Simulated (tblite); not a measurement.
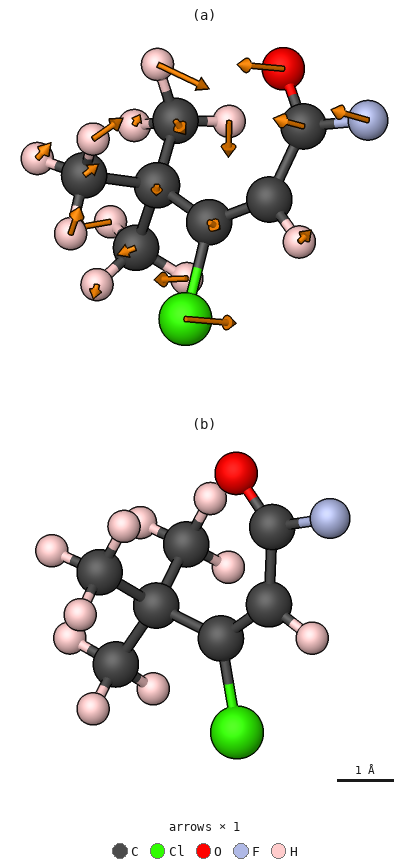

The structure of C₇H₁₀ClFO before (top) and after (bottom) a relaxation, at one scale. The orange arrows give the displacements, at their true length.

A ball-and-stick model, seen at a tilt.

Method: GFN2-xTB geometry optimisation, gas phase in tblite 0.8.0. 

> What changed between the two?

The Cl atom moves most after the best rigid fit: 1.23 Å. Largest moves by element: Cl 1.23 Å, O 1.11 Å, H 1.05 Å, F 0.91 Å, C 0.72 Å. Among the contacts that change: C–Cl 2.729 → 2.857 Å, C–Cl 1.817 → 1.719 Å, C–H 1.159 → 1.087 Å, C–C 1.439 → 1.510 Å. Among the angles between lasting bonds that change: C–C–C 124.4° → 108.7°, H–C–H 98.9° → 108.3°, C–C–C 103.0° → 112.1°. Groups turn about C–C by about 40°, C–C by about 25°. The energy falls by 34.2 kcal/mol in 154 geometry steps.
